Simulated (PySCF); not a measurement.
C7H4OS: NMR shielding calculation

System: C7H4OS.
Method: GIAO HSE06/6-31G NMR shielding, non-relativistic, IEF-PCM acetonitrile (PySCF 2.14.0).

The geometry comes from this level: GFN2-xTB. It belongs to a series of runs on one base structure; here: solvent acetonitrile; HSE06/6-31G. Figures and captions count atoms from 1; the log counts them from 0 in places.

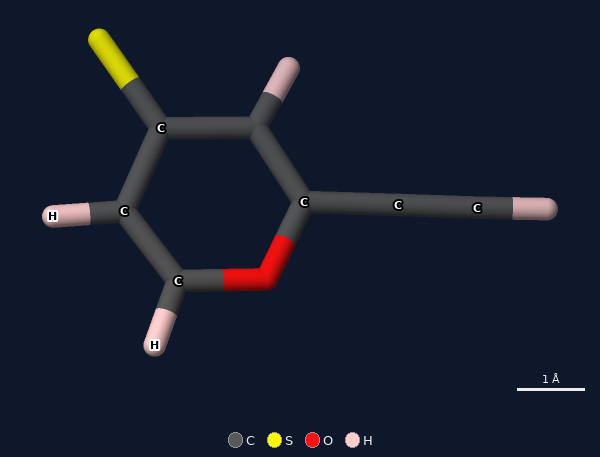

*The structure as given in the input (stick view, seen at a tilt).*

Bond lengths as drawn: C–C 1.20 to 1.44 Å, C–H 1.05 to 1.08 Å, C–O 1.34 to 1.36 Å and C–S 1.65 Å.

### Input
```
{"job": {"kind": "nmr", "xc": "HSE06", "basis": "6-31G", "solvent": "acetonitrile", "pop": false}, "charge": 0, "multiplicity": 1}
C      3.366842    -0.018247    -0.045272
C      2.166267    -0.045688    -0.032158
C      0.752887    -0.083197    -0.017484
C     -0.008352     1.036546     0.086246
C     -1.435607     0.949493     0.098672
S     -2.406832     2.279173     0.223477
C     -1.956414    -0.387416    -0.008224
C     -1.118603    -1.433469    -0.108926
O      0.220226    -1.327723    -0.117318
H      4.415489     0.021022    -0.056011
H      0.460956     2.004004     0.160288
H     -3.023691    -0.531884    -0.005422
H     -1.437556    -2.462129    -0.195594
```

The first line tells a small driver script what to run in PySCF; the rest is the geometry in Å.

Launched with:
```bash
OMP_NUM_THREADS=1 python <driver script> task.json out
```

### The program's output
```
coarse grid: 12792 points
cycle   1  E = -741.8568676512  dE =  1.883e+00  |g| = 5.094e-01  |ddm| = 4.801e+00
cycle   2  E = -741.7343899382  dE =  1.225e-01  |g| = 8.088e-01  |ddm| = 2.322e+00
cycle   3  E = -741.9265358965  dE = -1.921e-01  |g| = 1.695e-01  |ddm| = 1.388e+00
cycle   4  E = -741.9333699289  dE = -6.834e-03  |g| = 7.046e-02  |ddm| = 2.621e-01
cycle   5  E = -741.9344196433  dE = -1.050e-03  |g| = 1.999e-02  |ddm| = 7.633e-02
cycle   6  E = -741.9345138227  dE = -9.418e-05  |g| = 8.152e-03  |ddm| = 4.174e-02
cycle   7  E = -741.9345324005  dE = -1.858e-05  |g| = 1.070e-03  |ddm| = 1.236e-02
cycle   8  E = -741.9345326052  dE = -2.046e-07  |g| = 5.700e-04  |ddm| = 1.634e-03
final grid: 122904 points
cycle   9  E = -741.8445747527  dE = -2.528e-05  |g| = 4.805e-03  |ddm| = 3.864e-02
cycle  10  E = -741.8445639632  dE =  1.079e-05  |g| = 7.611e-03  |ddm| = 1.945e-02
cycle  11  E = -741.8445814539  dE = -1.749e-05  |g| = 1.046e-03  |ddm| = 1.331e-02
cycle  12  E = -741.8445817032  dE = -2.493e-07  |g| = 2.856e-04  |ddm| = 1.411e-03
cycle  13  E = -741.8445816997  dE =  3.501e-09  |g| = 1.086e-04  |ddm| = 4.685e-04
cycle  14  E = -741.8445817021  dE = -2.454e-09  |g| = 4.742e-05  |ddm| = 1.386e-04
cycle  15  E = -741.8445817027  dE = -6.125e-10  |g| = 1.086e-05  |ddm| = 7.301e-05
```

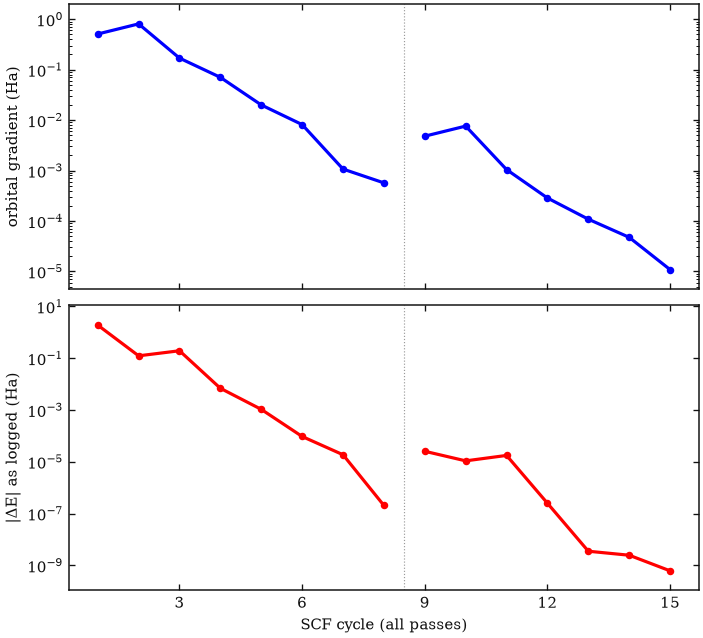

*Convergence of the self-consistent field: orbital gradient and size of the energy change against the SCF cycle. The dotted line marks the change from a coarse to the final integration grid.*

The first 8 cycles use a coarse grid, the final grid takes over at cycle 9, and the field converges after 15 cycles in all.

```
converged SCF energy = -741.8445817027

GIAO shielding tensors (ppm)
atom      isotropic    diamagn.    paramagn.     s11        s22        s33       span
  0 C      108.331     291.945    -183.613     56.848     61.460    206.687    149.838
  1 C      126.185     251.771    -125.586     41.132     42.083    295.338    254.206
  2 C       61.852     261.781    -199.929    -17.515     72.699    130.371    147.886
  3 C       66.828     257.119    -190.291    -21.415     70.070    151.828    173.242
  4 C        3.966     260.744    -256.778   -121.661    -49.742    183.302    304.964
  5 S      123.237    1056.074    -932.837   -456.187    172.486    653.411   1109.597
  6 C       72.098     258.834    -186.737    -19.237     75.301    160.230    179.467
  7 C       53.058     253.140    -200.082    -28.999     55.967    132.206    161.205
  8 O       88.080     403.446    -315.366    -65.940    -16.328    346.507    412.447
  9 H       29.156      30.335      -1.178     25.534     26.003     35.932     10.397
 10 H       25.057      29.824      -4.766     22.210     22.728     30.234      8.025
 11 H       25.255      28.463      -3.208     23.386     23.744     28.634      5.248
 12 H       24.691      27.185      -2.493     21.324     25.545     27.206      5.882
```

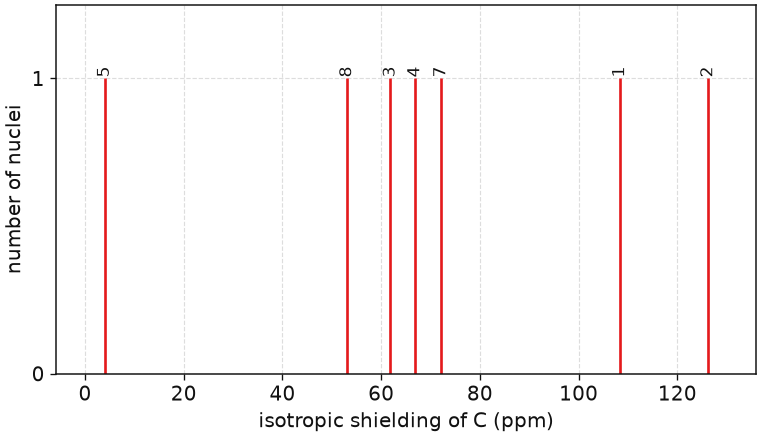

*Isotropic shieldings of the carbon nuclei in this fixed geometry, labelled by atom number; shielding grows to the right, so chemical shift grows to the left.*

The least shielded is C5 (4.0 ppm), the most shielded C2 (126.2 ppm).

### Key numbers

- outcome: converged
- total energy: −741.844582 hartree
- HOMO: −6.00 eV
- LUMO: −2.75 eV
- dipole moment: 7.22 D
- isotropic shielding, C: 4.0 to 126.2 ppm
- isotropic shielding, S: 123.2 ppm
- isotropic shielding, O: 88.1 ppm
- isotropic shielding, H: 24.7 to 29.2 ppm
- hardware: 1 CPU thread, shared host
- wall time: 20 s
- peak memory: 0.62 GiB

Settings chosen away from the usual ones: solvent acetonitrile; HSE06/6-31G.

Hardware used: one thread of Intel Xeon Platinum 8259CL. The machine was shared with other jobs.
